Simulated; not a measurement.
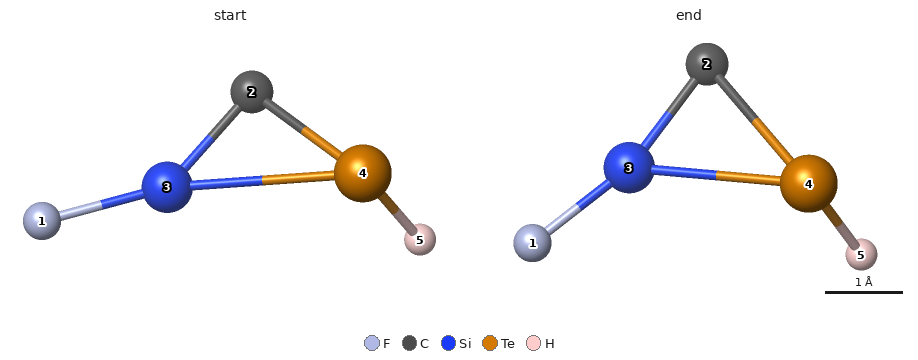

The structure of CHFSiTe before (left) and after (right) a relaxation, at one scale.

A ball-and-stick model, seen at a tilt.



Computed with RKS PBE-D4/def2-SVP. Settings: force threshold 0.03 eV/Å; at most 250 steps.

Q: What changed between the two?

A: After 8 accepted moves (9 points after the start) the energy has fallen by 58.0 kJ/mol. The largest force component goes from 2.4 to 0.03 eV/Å. The line search rejected the trial step at point 3 of the run, counted from 0. The largest move after the best rigid fit is that of F1, 0.51 Å. By element the largest moves are F 0.51 Å, C 0.39 Å, H 0.31 Å, Si 0.27 Å, Te 0.23 Å. Among the contacts that change: C2–Te4 2.141 → 2.450 Å, Si3–Te4 2.684 → 2.525 Å, F1–Si3 1.710 → 1.633 Å, C2–Si3 1.722 → 1.760 Å. Bond angles that change, for instance: F1–Si3–Te4 156.8° → 128.6°, F1–Si3–C2 145.9° → 164.1°, Si3–C2–Te4 87.3° → 71.6°.

Time and hardware: the run behind this (5 atoms in its input) took 15 s of wall time on 2 threads of Arm Neoverse V1. Command: `dft run in.yaml --threads 2 --pin off --events-out ev --progress --plain --max-ram 4352MiB`. The host was shared with other jobs. The program was a development build.
